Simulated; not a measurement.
# CH$_{7}$AlBN: what the fields show

Input file:

```
crystal:
  periodic: [false, false, false]
  atoms:
    - { symbol: B, position_ang: [-1.1483, 1.6084, 0.1794] }
    - { symbol: "N", position_ang: [-0.7623, 0.2398, -0.2275] }
    - { symbol: C, position_ang: [0.5369, -0.0314, 0.3089] }
    - { symbol: Al, position_ang: [1.168, -1.908, -0.0846] }
    - { symbol: H, position_ang: [-1.4028, 2.4607, -0.6811] }
    - { symbol: H, position_ang: [-1.3642, 1.9422, 1.3039] }
    - { symbol: H, position_ang: [-0.6599, 0.2318, -1.2665] }
    - { symbol: H, position_ang: [0.6064, 0.0838, 1.4245] }
    - { symbol: H, position_ang: [1.3387, 0.6627, -0.0759] }
    - { symbol: H, position_ang: [1.4487, -2.2698, -1.5743] }
    - { symbol: H, position_ang: [0.3041, -3.077, 0.714] }
magnetization:
  spin_polarized: true
basis:
  gaussian: { orbitals: "6-31G" }
hamiltonian:
  xc: b3lyp
  dispersion: d4
relax:
  f_tol: 0.02
  max_steps: 50
output:
  orbitals: {}
```

Launched as:

```sh
dft run input.yaml --threads 1 --pin off --max-ram 2048MiB --backend cpu --events-out ev --progress --plain --runs-dir out
```

The fields are those of the relaxed geometry.

Level of theory: UKS B3LYP-D4/6-31G.

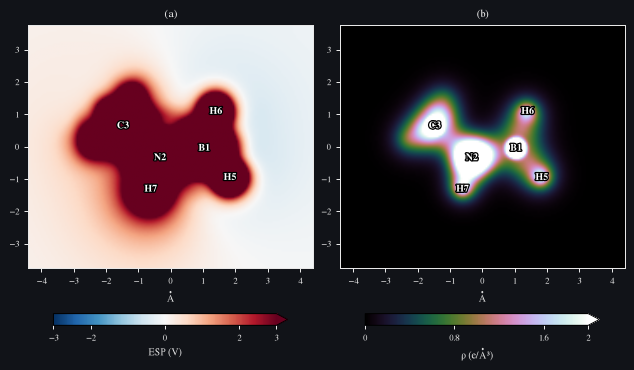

Figure 1. (a) electrostatic potential; (b) electron density on the plane of atoms C3, N2 and H7.

> What do the fields say about this system?

The plane passes through B, N, C and H nuclei.
B–N (1.41 Å): the density is about 1.8 e/Å³ at the midpoint.
C–N (1.51 Å): ρ is about 1.5 e/Å³ halfway.
N–H (1.02 Å): ρ at the midpoint is about 2.7 e/Å³.
B–H (1.19 Å): ρ is about 1.2 e/Å³ halfway.
In this plane, outside the dense part of the molecule, the potential is most negative (−0.5 V) near H6.

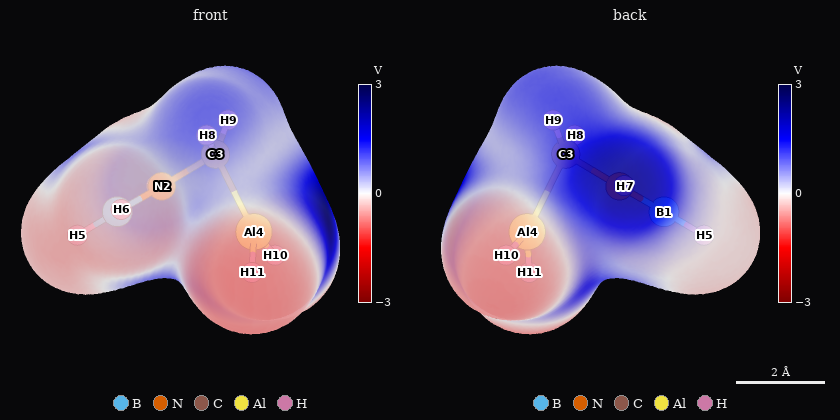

Figure 2. The electrostatic potential painted on the density surface at 0.002 e/bohr³, seen from the front and from behind; the colour scale runs from red (negative) to blue (positive).

> Which sites attract a positive test charge, and which a negative one?

A positive charge is drawn to the negative regions and a negative charge to the positive ones. The most negative region (about −0.7 V) lies over H11, the most positive (about +2.5 V) over Al4.

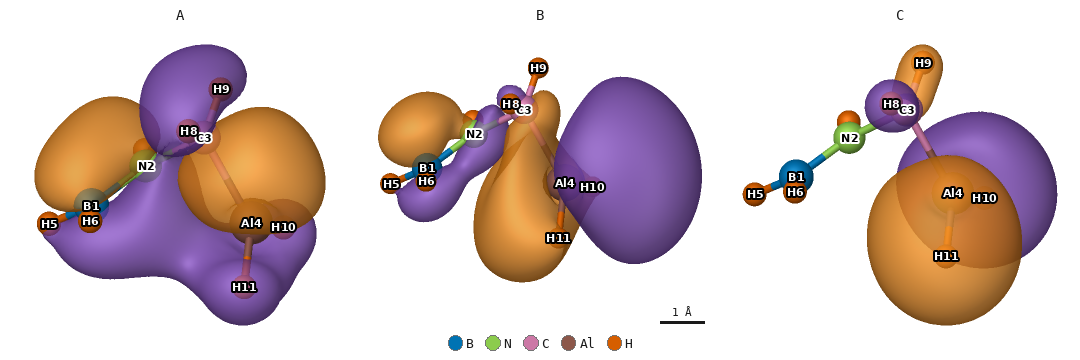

Figure 3. Three frontier orbitals at ±0.06 Å⁻³ᐟ² (orange and purple are the two phases), in no order.

> Order the three orbitals by energy and name them.

C is the HOMO−1 (−8.16 eV). Its weight (Hirshfeld) is mainly on Al4 (about 35 %), H10 (about 30 %) and H11 (about 30 %). A is the HOMO (−6.79 eV). Its weight (Hirshfeld) is mainly on C3 (about 35 %), N2 (about 20 %), Al4 (about 20 %) and B1 (about 10 %). B is the LUMO (−1.02 eV). By Hirshfeld shares it lies mainly on Al4 (about 70 %).

> What is the HOMO–LUMO gap?

5.77 eV between the orbital energies.

Run time: the B3LYP-D4/6-31G relaxation behind this (11 atoms in its input) took 1.8 min on one thread of Arm Neoverse V1, with a peak memory of 0.18 GiB. The host was shared, so the time is rough. The program was a development build.
